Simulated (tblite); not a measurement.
```xyz
24
charge 0, multiplicity 1
C     2.9094    0.8826   -0.0585
C     1.9726   -0.1103   -0.7364
C     0.5144    0.1014   -0.3405
C     0.2107   -0.2314    1.1336
C    -1.1203   -0.9990    1.1385
C    -1.7023   -0.7821   -0.2583
Ge   -2.7042    0.9322   -0.3779
C    -0.4556   -0.7755   -1.1319
H     2.8548    0.7889    1.0234
H     2.6410    1.9023   -0.3272
H     3.9379    0.7074   -0.3662
H     2.0615   -0.0028   -1.8206
H     2.2699   -1.1304   -0.4796
H     0.2521    1.1503   -0.5315
H     0.1388    0.6798    1.7280
H     1.0052   -0.8443    1.5609
H    -1.7903   -0.6526    1.9280
H    -0.9398   -2.0642    1.2996
H    -2.3799   -1.5945   -0.5349
H    -2.7239    1.4678   -1.7771
H    -4.1310    0.7632    0.0476
H    -2.1415    2.0072    0.4981
H    -0.6375   -0.3878   -2.1360
H    -0.0537   -1.7885   -1.2223
```

What structure does this define?

The molecule is C₇H₁₆Ge. As SMILES it reads `CC[C@@H]1CC[C@@H]([GeH3])C1`. This geometry has C1 symmetry. Coordination: 7 C tetrahedral; 1 Ge tetrahedral.

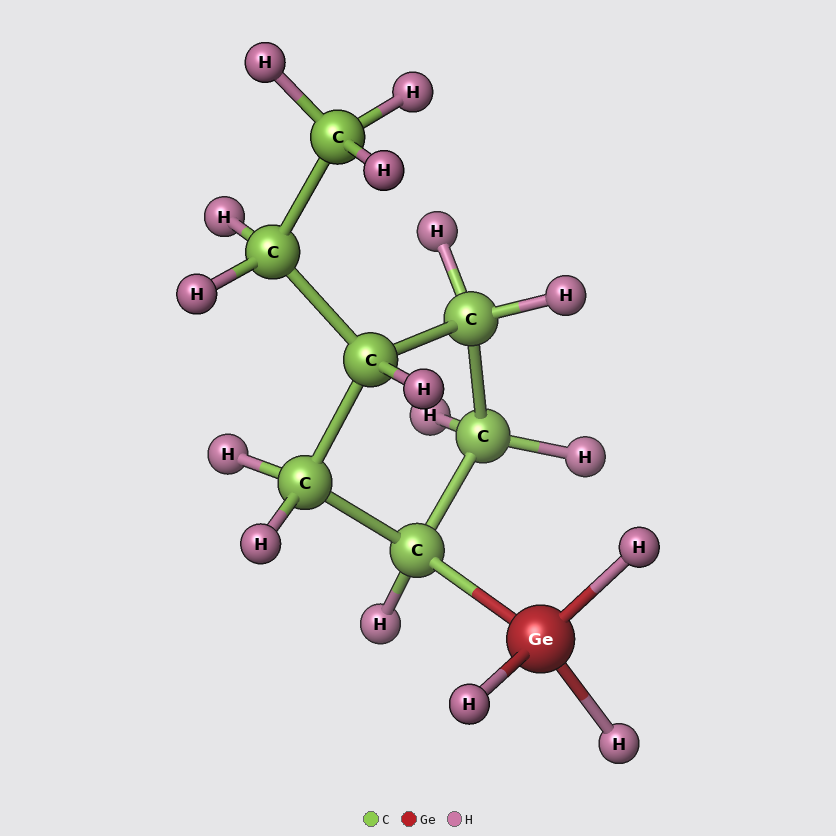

The picture comes from a calculation with tblite.

Timing: the GFN2-xTB harmonic vibrations run behind this (24 atoms in its input) took 0.94 s of wall time on one thread of Arm Neoverse V2, with a peak memory of 0.18 GiB. The host was shared with other jobs.
